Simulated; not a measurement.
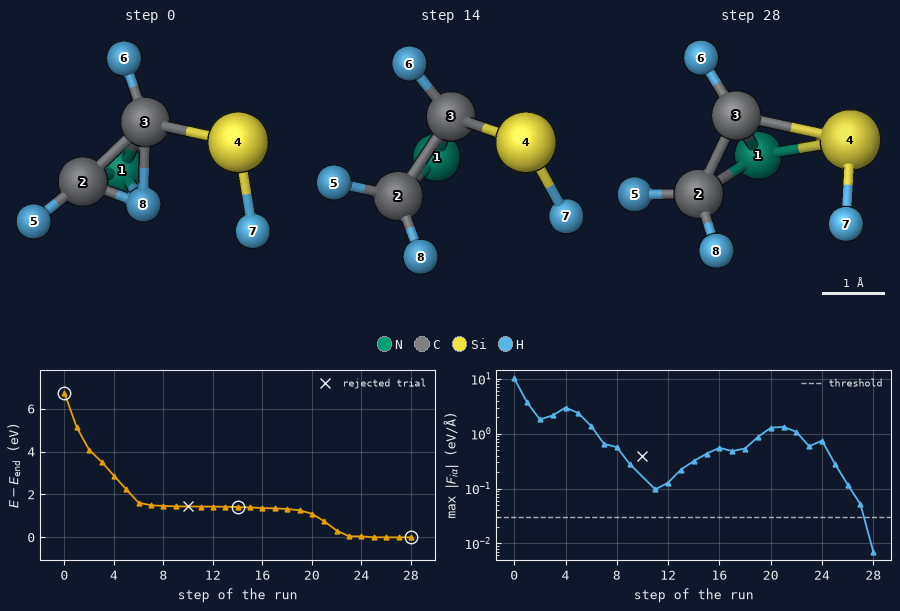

Frames of a relaxation of C2H4NSi (charge −1), marked on the history of the run. Style: ball-and-stick. Shown from a free direction.



All numbers below come from an electronic-structure code, RKS PBE-D4/def2-SVPD. Set-up: force threshold 0.03 eV/Å; at most 250 steps.

### Describe the path.

The largest move after the best rigid fit is that of H8, 1.11 Å. By element the largest moves are H 1.11 Å, Si 1.09 Å, N 0.70 Å, C 0.35 Å. Some distances before and after: N1–Si4 3.169 → 1.914 Å, N1–H8 1.216 → 2.227 Å, C3–H8 1.390 → 2.238 Å, N1–C2 1.246 → 1.466 Å. Bond angles that change, for instance: N1–C3–Si4 127.0° → 66.5°, N1–C2–H8 63.0° → 118.9°, C3–C2–H8 65.4° → 118.2°. The energy falls by 6.740 eV in 27 accepted moves (28 points after the start). Largest force component: 10 eV/Å at the start, 0.007 eV/Å at the end. The line search rejected the trial step at point 10 of the run, counted from 0. From step 0 to 14: H8 moves most (1.01 Å), energy −5.329 eV. From step 14 to 28: Si4 moves most (1.18 Å), energy −1.411 eV.

| step | E − E(0), eV | largest force component, eV/Å | note |
| --- | --- | --- | --- |
| 0 | 0.0000 | 10.2250 |  |
| 1 | -1.6154 | 3.7444 |  |
| 2 | -2.6595 | 1.8222 |  |
| 3 | -3.2148 | 2.1597 |  |
| 4 | -3.8613 | 3.0094 |  |
| 5 | -4.5040 | 2.3803 |  |
| 6 | -5.1267 | 1.3828 |  |
| 7 | -5.2432 | 0.6535 |  |
| 8 | -5.2739 | 0.5690 |  |
| 9 | -5.2953 | 0.2806 |  |
| 10 | -5.2899 | 0.3933 | rejected |
| 11 | -5.3038 | 0.0963 |  |
| 12 | -5.3067 | 0.1281 |  |
| 13 | -5.3131 | 0.2222 |  |
| 14 | -5.3291 | 0.3172 |  |
| 15 | -5.3428 | 0.4330 |  |
| 16 | -5.3722 | 0.5533 |  |
| 17 | -5.3881 | 0.4829 |  |
| 18 | -5.4188 | 0.5378 |  |
| 19 | -5.4772 | 0.8723 |  |
| 20 | -5.6381 | 1.2860 |  |
| 21 | -5.9903 | 1.3356 |  |
| 22 | -6.4226 | 1.0812 |  |
| 23 | -6.6903 | 0.5898 |  |
| 24 | -6.6951 | 0.7496 |  |
| 25 | -6.7367 | 0.2848 |  |
| 26 | -6.7400 | 0.1182 |  |
| 27 | -6.7403 | 0.0514 |  |
| 28 | -6.7405 | 0.0070 |  |

The run behind this (8 atoms in its input) took 56 s on 2 threads of Arm Neoverse V2. Command: `dft run in.yaml --threads 2 --pin off --events-out ev --progress --plain --max-ram 4352MiB`. The host was shared with other jobs. The program was a development build.
